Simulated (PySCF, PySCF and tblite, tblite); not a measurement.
# C6H12O2: conformers and averaged spectra, part 4 of 4

PySCF and tblite. Atoms count from 0. The steps go on from the part before.

## Step 22: Couplings, conformer 3: B3LYP/pcSseg-1+pcJ-1

The job: settings as JSON, then the geometry in Å.

```
{"job": {"xc": "B3LYP", "basis": {"default": "pcSseg-1", "H": "pcJ-1"}, "nuclei": ["H", "F", "P", "Si", "B"], "kind": "j"}, "charge": 0, "multiplicity": 1}
C      2.619494     0.169711     0.067672
O      1.728191     0.922003    -0.701483
C      0.352692     0.691242    -0.530573
C     -0.102186    -0.726991    -0.860495
C     -1.613910    -0.830060    -0.681987
C     -2.016652    -0.323292     0.694013
O     -1.557962     0.984626     0.920475
C     -0.160538     1.086370     0.856355
H      2.528911    -0.919101    -0.105550
H      2.518887     0.352556     1.154096
H      3.632522     0.473984    -0.230795
H     -0.131040     1.376687    -1.247053
H      0.206223    -0.991282    -1.884613
H      0.388751    -1.443845    -0.178670
H     -1.958197    -1.868337    -0.817684
H     -2.122622    -0.217943    -1.445878
H     -1.618475    -1.007039     1.474920
H     -3.110713    -0.296012     0.805199
H      0.304549     0.446134     1.635523
H      0.106925     2.131269     1.073493
```

What it wrote:

```text
coarse grid: 16128 points
cycle   1  E = -386.0535270439  dE =  9.747e-01  |g| = 8.095e-01  |ddm| = 3.403e+00
cycle   2  E = -385.9026960840  dE =  1.508e-01  |g| = 1.224e+00  |ddm| = 1.929e+00
cycle   3  E = -386.1741128196  dE = -2.714e-01  |g| = 1.128e-01  |ddm| = 1.315e+00
cycle   4  E = -386.1760837028  dE = -1.971e-03  |g| = 4.958e-02  |ddm| = 1.029e-01
cycle   5  E = -386.1766558507  dE = -5.721e-04  |g| = 9.471e-03  |ddm| = 4.566e-02
cycle   6  E = -386.1766730776  dE = -1.723e-05  |g| = 2.389e-03  |ddm| = 9.251e-03
cycle   7  E = -386.1766741454  dE = -1.068e-06  |g| = 6.946e-04  |ddm| = 2.027e-03
final grid: 154128 points
cycle   8  E = -386.2635178050  dE = -6.610e-05  |g| = 8.701e-03  |ddm| = 3.230e-02
cycle   9  E = -386.2635010237  dE =  1.678e-05  |g| = 1.282e-02  |ddm| = 1.383e-02
cycle  10  E = -386.2635334735  dE = -3.245e-05  |g| = 1.188e-03  |ddm| = 8.724e-03
cycle  11  E = -386.2635337477  dE = -2.742e-07  |g| = 2.798e-04  |ddm| = 1.366e-03
cycle  12  E = -386.2635337634  dE = -1.566e-08  |g| = 5.720e-05  |ddm| = 2.922e-04
cycle  13  E = -386.2635337640  dE = -6.296e-10  |g| = 1.680e-05  |ddm| = 6.896e-05
converged SCF energy = -386.2635337640

Indirect spin-spin couplings (Hz)
  i      j    bonds     total        FC       PSO       DSO        SD
  8 H    9 H    2     -8.348    -8.197     1.891    -2.043         -
  8 H   10 H    2    -13.563   -13.357     2.041    -2.247         -
  8 H   11 H    4     -0.919    -0.610     1.477    -1.786         -
  8 H   14 H    6      0.182     0.212     0.220    -0.250         -
  8 H   17 H    7     -0.154    -0.010     0.739    -0.883         -
  8 H   19 H    5     -0.170     0.040     1.004    -1.214         -
  9 H   10 H    2    -13.273   -13.070     2.048    -2.251         -
  9 H   11 H    4     -0.899    -0.587     1.502    -1.814         -
  9 H   15 H    6     -0.182    -0.012     0.865    -1.036         -
  9 H   17 H    7     -0.159    -0.013     0.722    -0.868         -
  9 H   18 H    5      0.225    -0.266    -2.485     2.977         -
 10 H   11 H    4     -0.958    -0.694     1.561    -1.825         -
 10 H   13 H    5     -0.229    -0.079     0.742    -0.892         -
 10 H   17 H    7     -0.195    -0.016     0.922    -1.100         -
 11 H   12 H    3      4.384     4.361    -0.137     0.160         -
 11 H   13 H    3     12.833    13.208     2.086    -2.461         -
 11 H   14 H    4     -0.666    -0.474     1.200    -1.391         -
 11 H   16 H    5     -0.305    -0.040     1.264    -1.529         -
 11 H   18 H    3     11.253    11.632     2.081    -2.460         -
 11 H   19 H    3      5.055     4.983    -0.200     0.271         -
 12 H   13 H    2    -13.262   -13.346     1.612    -1.529         -
 12 H   14 H    3      3.421     3.515     0.290    -0.385         -
 12 H   15 H    3      4.280     4.294    -0.008    -0.007         -
 12 H   16 H    4     -0.713    -0.508     1.239    -1.444         -
 12 H   17 H    4      1.489     1.707     1.464    -1.682         -
 12 H   18 H    4     -0.637    -0.424     1.257    -1.470         -
 12 H   19 H    4      2.155     2.414     1.538    -1.796         -
 13 H   14 H    3      4.719     4.718    -0.084     0.085         -
 13 H   15 H    3     14.037    14.382     2.135    -2.479         -
 13 H   17 H    4     -0.504    -0.264     1.222    -1.463         -
 13 H   19 H    4     -0.519    -0.274     1.257    -1.502         -
 14 H   15 H    2    -14.796   -14.800     1.880    -1.876         -
 14 H   16 H    3      2.455     2.456     0.015    -0.016         -
 14 H   17 H    3      1.597     1.675     0.309    -0.387         -
 14 H   18 H    5     -0.238    -0.057     0.826    -1.006         -
 14 H   19 H    5      0.326     0.617     1.540    -1.831         -
 15 H   16 H    3     13.144    13.551     2.187    -2.595         -
 15 H   17 H    3      5.288     5.312    -0.009    -0.015         -
 15 H   18 H    5     -0.317    -0.045     1.304    -1.576         -
 16 H   17 H    2    -12.987   -12.887     1.673    -1.773         -
 16 H   18 H    4      0.276    -0.014    -1.673     1.963         -
 16 H   19 H    4     -0.725    -0.436     1.383    -1.672         -
 17 H   18 H    4     -0.709    -0.419     1.371    -1.660         -
 18 H   19 H    2    -11.784   -11.767     1.432    -1.449         -
```

It took 44 s on 1 thread of Arm Neoverse V2, shared host; peak memory 1.1 GiB.

In short: HOMO -6.63 eV, LUMO 1.10 eV; dipole 2.00 D.

## Step 23: Couplings, conformer 4: B3LYP/pcSseg-1+pcJ-1

The job: settings as JSON, then the geometry in Å.

```
{"job": {"xc": "B3LYP", "basis": {"default": "pcSseg-1", "H": "pcJ-1"}, "nuclei": ["H", "F", "P", "Si", "B"], "kind": "j"}, "charge": 0, "multiplicity": 1}
C      2.688575    -0.307871    -0.452913
O      1.336254    -0.130529    -0.734076
C      0.578216     0.511041     0.259899
C     -0.849490     0.572625    -0.264141
C     -1.449501    -0.829303    -0.284685
C     -1.304976    -1.481629     1.081025
O      0.031713    -1.501270     1.515195
C      0.587721    -0.221788     1.601253
H      3.161594     0.623049    -0.079039
H      3.186990    -0.593255    -1.390646
H      2.869883    -1.109655     0.286670
H      0.973819     1.536243     0.430724
H     -1.440729     1.233082     0.393162
H     -0.846102     1.022832    -1.268408
H     -0.911317    -1.437648    -1.028123
H     -2.511418    -0.803067    -0.577713
H     -1.643953    -2.528009     1.062431
H     -1.932614    -0.941309     1.823179
H      1.611810    -0.343881     1.984557
H      0.037813     0.405500     2.335896
```

What it wrote:

```text
coarse grid: 16128 points
cycle   1  E = -386.0475628936  dE =  9.979e-01  |g| = 8.365e-01  |ddm| = 3.399e+00
cycle   2  E = -385.8324150696  dE =  2.151e-01  |g| = 1.363e+00  |ddm| = 2.206e+00
cycle   3  E = -386.1778149578  dE = -3.454e-01  |g| = 1.121e-01  |ddm| = 1.593e+00
cycle   4  E = -386.1797732340  dE = -1.958e-03  |g| = 4.881e-02  |ddm| = 1.079e-01
cycle   5  E = -386.1803174742  dE = -5.442e-04  |g| = 1.202e-02  |ddm| = 4.615e-02
cycle   6  E = -386.1803478003  dE = -3.033e-05  |g| = 2.050e-03  |ddm| = 1.189e-02
cycle   7  E = -386.1803486635  dE = -8.632e-07  |g| = 5.284e-04  |ddm| = 1.865e-03
final grid: 154128 points
cycle   8  E = -386.2671053197  dE = -7.236e-05  |g| = 7.691e-03  |ddm| = 4.297e-02
cycle   9  E = -386.2670947704  dE =  1.055e-05  |g| = 1.069e-02  |ddm| = 1.252e-02
cycle  10  E = -386.2671180034  dE = -2.323e-05  |g| = 1.135e-03  |ddm| = 7.262e-03
cycle  11  E = -386.2671182358  dE = -2.324e-07  |g| = 3.297e-04  |ddm| = 1.335e-03
cycle  12  E = -386.2671182573  dE = -2.149e-08  |g| = 7.263e-05  |ddm| = 3.672e-04
cycle  13  E = -386.2671182582  dE = -9.504e-10  |g| = 2.406e-05  |ddm| = 8.397e-05
converged SCF energy = -386.2671182582

Indirect spin-spin couplings (Hz)
  i      j    bonds     total        FC       PSO       DSO        SD
  8 H    9 H    2    -13.291   -13.064     2.061    -2.287         -
  8 H   10 H    2     -8.617    -8.460     1.922    -2.079         -
  8 H   11 H    4      0.542     0.275    -1.502     1.769         -
  8 H   12 H    5     -0.309    -0.158     0.784    -0.935         -
  8 H   13 H    5     -0.156    -0.010     0.598    -0.744         -
  8 H   16 H    7     -0.184     0.006     0.952    -1.142         -
  8 H   17 H    7     -0.178    -0.008     0.865    -1.035         -
  8 H   18 H    5      0.206     0.028    -1.077     1.255         -
  9 H   10 H    2    -12.552   -12.357     2.036    -2.231         -
  9 H   11 H    4     -0.668    -0.398     1.229    -1.499         -
  9 H   15 H    6     -0.152     0.008     0.824    -0.984         -
  9 H   17 H    7     -0.183     0.015     1.010    -1.208         -
  9 H   18 H    5     -0.317    -0.157     0.864    -1.024         -
  9 H   19 H    5     -0.442    -0.185     1.355    -1.612         -
 10 H   11 H    4      0.475     0.678     0.830    -1.033         -
 10 H   12 H    5     -0.393    -0.177     1.096    -1.313         -
 10 H   13 H    5     -0.215     0.011     1.138    -1.364         -
 10 H   19 H    5     -0.339    -0.191     0.817    -0.965         -
 11 H   12 H    3      3.244     3.180    -0.321     0.385         -
 11 H   13 H    3      3.609     3.653     0.117    -0.160         -
 11 H   14 H    4     -0.941    -0.672     1.401    -1.670         -
 11 H   15 H    4      0.333     0.549     1.443    -1.660         -
 11 H   16 H    5      0.548     0.851     1.541    -1.844         -
 11 H   17 H    5     -0.193    -0.020     0.780    -0.952         -
 11 H   18 H    3      2.243     2.218    -0.020     0.045         -
 11 H   19 H    3      1.250     1.117    -0.394     0.528         -
 12 H   13 H    2    -14.388   -14.416     1.779    -1.751         -
 12 H   14 H    3     14.584    14.938     2.162    -2.516         -
 12 H   15 H    3      4.702     4.728     0.058    -0.084         -
 12 H   16 H    4     -0.594    -0.341     1.272    -1.525         -
 12 H   19 H    4      0.613     0.381    -1.405     1.637         -
 13 H   14 H    3      4.466     4.458    -0.127     0.136         -
 13 H   15 H    3      2.980     3.062     0.287    -0.369         -
 13 H   16 H    4      1.743     1.964     1.479    -1.700         -
 13 H   17 H    4     -0.711    -0.506     1.252    -1.458         -
 13 H   18 H    4      2.719     2.987     1.567    -1.835         -
 14 H   15 H    2    -14.497   -14.520     1.848    -1.826         -
 14 H   16 H    3      5.246     5.253    -0.059     0.051         -
 14 H   17 H    3     13.553    13.944     2.148    -2.539         -
 14 H   19 H    5     -0.350    -0.061     1.320    -1.609         -
 15 H   16 H    3      1.789     1.862     0.276    -0.349         -
 15 H   17 H    3      2.491     2.487     0.019    -0.016         -
 15 H   18 H    5      0.664     0.962     1.553    -1.850         -
 15 H   19 H    5     -0.255    -0.063     0.868    -1.060         -
 16 H   17 H    2    -12.768   -12.671     1.653    -1.750         -
 16 H   18 H    4      0.191     0.473     1.668    -1.949         -
 16 H   19 H    4     -0.748    -0.444     1.431    -1.734         -
 17 H   18 H    4     -0.777    -0.495     1.356    -1.638         -
 17 H   19 H    4      0.537     0.286    -1.540     1.791         -
 18 H   19 H    2    -14.219   -14.206     1.427    -1.440         -
```

Wall time 43 s (1 thread of Arm Neoverse V2, shared host); peak memory 1.1 GiB.

Key values: HOMO -6.72 eV, LUMO 1.04 eV; dipole 1.33 D.

## Step 24: Boltzmann average: properties at PBE0/pcSseg-1

The job: settings as JSON, then the geometry in Å.

```
{"job": {"study": "conf", "smiles": "CO[C@H]1CCCOC1", "search": {"seed": 876, "n_embed": 90, "ff_keep": 18, "window": 4.0, "nmax": 5, "temps": [250, 273.15, 298.15, 323.15, 373.15], "t_ref": 298.15, "order": 0.0005, "geom": true}, "level": {"nmr": {"xc": "PBE0", "basis": "pcSseg-1"}, "sp": {"xc": "PBE0", "basis": "def2-TZVP"}, "j": {"xc": "B3LYP", "basis": {"default": "pcSseg-1", "H": "pcJ-1"}, "nuclei": ["H", "F", "P", "Si", "B"], "top": 4}}, "kind": "conf"}, "charge": 0, "multiplicity": 1}
C      2.831796    -0.186636     0.118602
O      1.748669     0.646837     0.392431
C      0.561074     0.319280    -0.275626
C     -0.147788    -0.899518     0.308709
C     -1.533330    -1.047719    -0.311113
C     -2.298999     0.261373    -0.207804
O     -1.585173     1.321167    -0.790147
C     -0.346791     1.539354    -0.174745
H      3.713095     0.235058     0.621931
H      3.042978    -0.243185    -0.967629
H      2.686235    -1.218531     0.490544
H      0.767115     0.134507    -1.351939
H      0.446588    -1.815115     0.160217
H     -0.232832    -0.742293     1.398813
H     -2.098388    -1.857149     0.178934
H     -1.440555    -1.318165    -1.376669
H     -2.512341     0.486486     0.859283
H     -3.263207     0.203513    -0.734267
H     -0.468965     1.791392     0.899764
H      0.125670     2.400026    -0.669504
```

What it wrote:

```text
conformer  sym    E(xTB)   E(DFT)   G(298.15 K)  weight  dipole/D
    1     C1      0.000    0.079    0.087   0.3654    0.562
    2     C1      0.234    0.000    0.000   0.4230    1.878
    3     C1      1.192    2.599    2.790   0.0038    1.894
    4     C1      1.714    0.648    0.693   0.1312    1.289
    5     C1      2.300    1.055    1.012   0.0766    2.349

mean shielding (ppm) by class
class atoms           250 K   273.15 K   298.15 K   323.15 K   373.15 K
  0 C  0            128.239    128.254     128.27    128.288    128.324
  1 O  1            302.601    302.677    302.751     302.82    302.941
  2 C  2            108.856    108.874    108.893     108.91    108.942
  3 C  3            153.751    153.792    153.837    153.881    153.964
  4 C  4            157.975     158.04    158.103    158.158    158.249
  5 C  5              115.7    115.689    115.679    115.669    115.655
  6 O  6            291.535    291.757    291.968    292.155    292.466
  7 C  7            112.916    112.967    113.014    113.054    113.118
  8 H  8,9,10        27.967     27.967     27.967     27.967     27.968
  9 H  11            28.556     28.557     28.557     28.558     28.558
 10 H  12            29.381     29.398     29.414     29.429     29.454
 11 H  13             30.15      30.13     30.112     30.095     30.066
 12 H  14             29.86     29.847     29.834     29.823     29.804
 13 H  15            29.932     29.943     29.952     29.961     29.975
 14 H  16            28.111     28.097     28.085     28.074     28.055
 15 H  17            27.642     27.652     27.661     27.669     27.683
 16 H  18            28.287     28.265     28.244     28.225     28.193
 17 H  19            27.454      27.47     27.485     27.498      27.52
```

The search (ETKDG and KDG, MMFF94s, GFN2-xTB) embedded 90 structures, kept 17 distinct ones after the force field and 13 after xTB; 5 were carried on (window 4.0 kcal/mol at the search's own energies). Energies: PBE0/def2-TZVP with D3(BJ).

The conformers at 298 K:

```tsv
no.	group	mirror pair	ΔE xTB	ΔE DFT	ΔG	weight (%)	μ (D)	C0–O1–C2–C3 (°)	A, B, C (GHz)
1	C1	no	0.00	0.08	0.09	36.5	0.56	161	4.19, 1.41, 1.14
2	C1	no	0.23	0.00	0.00	42.3	1.88	75	4.24, 1.40, 1.13
3	C1	no	1.19	2.60	2.79	0.4	1.89	-61	3.89, 1.48, 1.23
4	C1	no	1.71	0.65	0.69	13.1	1.29	-179	3.32, 1.74, 1.45
5	C1	no	2.30	1.05	1.01	7.7	2.35	74	3.52, 1.64, 1.38
```

Energies in kcal/mol. ΔG holds xTB vibrations and rotation, symmetry numbers and mirror pairs.

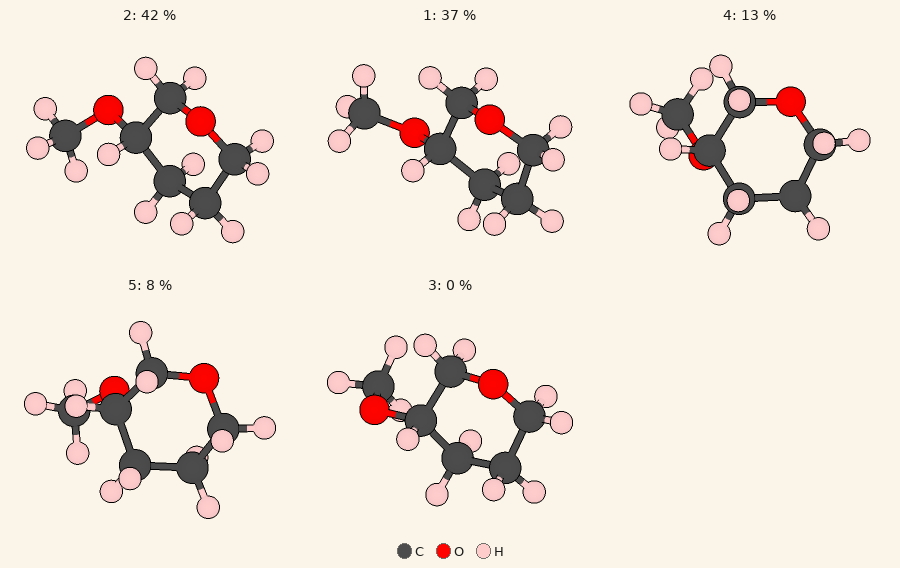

Conformers, most populated first.

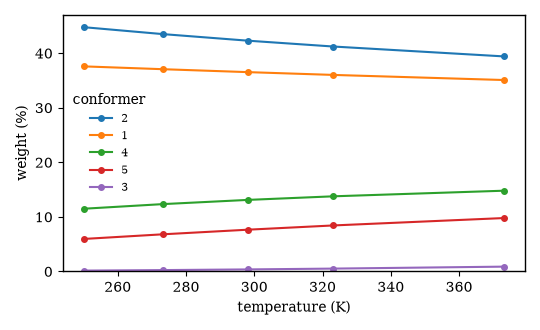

Weights against temperature.

Other ways of weighting, at the same temperature:

```tsv
scheme	2	1	4	5	3	mean μ (D)
DFT free energy	42	37	13	8	0	1.36
DFT energy, symmetry counted	42	37	14	7	1	1.35
DFT energy alone	42	37	14	7	1	1.35
xTB energy, symmetry counted	36	53	3	1	7	1.17
xTB free energy	37	54	3	1	5	1.16
lowest conformer only	100	0	0	0	0	1.88
equal weights	20	20	20	20	20	1.59
conformers found from three starts alone	0	100	0	0	0	0.56
```

Shifts against references run at the same level (13C TMS 184.4, 1H TMS 31.27, 17O H2O 334.6 ppm of shielding), by class of atoms, at 298 K:

```tsv
atoms	environment	no. 2	no. 1	no. 4	average
C2	sp3 CH bonded to O	75.5	76.0	74.3	75.5
C7	sp3 CH2 bonded to O	73.1	71.1	65.8	71.4
C5	sp3 CH2 bonded to O	68.7	68.4	69.5	68.7
C0	methyl carbon bonded to O	55.7	57.1	55.0	56.1
C3	sp3 CH2 in a ring	29.3	32.9	32.0	30.6
C4	sp3 CH2 in a ring	26.7	27.7	23.3	26.3
H19	hydrogen on an sp3 CH2 bonded to O	3.82	4.20	2.83	3.78
H17	hydrogen on an sp3 CH2 bonded to O	3.74	3.70	3.18	3.61
H8, H9, H10	hydrogen on a methyl carbon bonded to O	3.29	3.31	3.33	3.30
H16	hydrogen on an sp3 CH2 bonded to O	3.05	2.98	3.82	3.18
H18	hydrogen on an sp3 CH2 bonded to O	2.83	2.65	4.18	3.02
H11	hydrogen on an sp3 CH bonded to O	2.75	2.69	2.71	2.71
H12	hydrogen on an sp3 CH2 in a ring	2.22	1.82	1.29	1.85
H14	hydrogen on an sp3 CH2 in a ring	1.28	1.24	2.16	1.43
H15	hydrogen on an sp3 CH2 in a ring	1.40	1.49	0.82	1.31
H13	hydrogen on an sp3 CH2 in a ring	0.81	1.10	1.82	1.16
O6	ether oxygen	46.8	43.4	31.3	42.6
O1	ether oxygen	32.1	33.6	27.4	31.8
```

Couplings (Hz, B3LYP/pcSseg-1+pcJ-1; one pair named for each class), from conformers that hold 92 % of the weight:

```tsv
pair	bonds	no. 2	no. 1	no. 4	average
H14–H15	2	-15.0	-14.9	-14.5	-14.9
H12–H13	2	-13.5	-14.2	-14.4	-13.9
H16–H17	2	-12.9	-12.8	-12.8	-12.8
H18–H19	2	-12.6	-12.1	-14.2	-12.6
H8–H9	2	-11.5	-11.6	-11.5	-11.5
H13–H15	3	14.9	14.9	3.0	13.2
H15–H16	3	13.1	13.2	1.8	11.6
H11–H13	3	11.1	11.7	3.6	10.3
H11–H18	3	10.4	10.2	2.2	9.2
H12–H14	3	3.5	3.3	14.6	5.0
H15–H17	3	5.3	5.4	2.5	4.9
H11–H19	3	5.6	5.1	1.2	4.8
H13–H14	3	4.7	4.9	4.5	4.7
H12–H19	4	2.1	2.1	0.6	1.9
H12–H17	4	1.4	1.5	0.0	1.3
H11–H14	4	-0.8	-0.7	-0.9	-0.8
H16–H19	4	-0.7	-0.7	-0.8	-0.7
H17–H18	4	-0.7	-0.7	-0.8	-0.7
H12–H16	4	-0.7	-0.7	-0.6	-0.7
H12–H18	4	-0.7	-0.6	0.0	-0.6
H13–H17	4	-0.5	-0.5	-0.7	-0.6
```

Effective distances for nuclear Overhauser effects, ⟨r⁻⁶⟩^(−1/6) over all pairs of two classes (Å): H12···H13 1.77; H14···H15 1.77; H16···H17 1.78; H18···H19 1.79; H11···H19 2.45; H15···H17 2.46; H11···H12 2.47; H14···H16 2.47.

## Step 25: Summary of results

This closing draws on all 4 parts.

```
                           quantity                                                           value
                         conformers             5; the first in weight is no. 2 (C1), 42 % at 298 K
            root-mean-square dipole                                                          1.50 D
averaged 13C shifts (PBE0/pcSseg-1)                          75.5, 71.4, 68.7, 56.1, 30.6, 26.3 ppm
 averaged 1H shifts (PBE0/pcSseg-1)  3.78, 3.61, 3.30, 3.18, 3.02, 2.71, 1.85, 1.43, 1.31, 1.16 ppm
```

In words: Conformer 2 leads with 42 % at 298 K, and its share goes from 45 % at 250 K to 39 % at 373 K. Among conformers over 5 %, H18 differs by 1.53 ppm, while the average moves by 0.09 ppm from 250 to 373 K. Among vicinal couplings, H13–H15 differs most between the conformers listed (14.9 for no. 2, 14.9 for no. 1, 3.0 for no. 4; average 13.2 Hz).
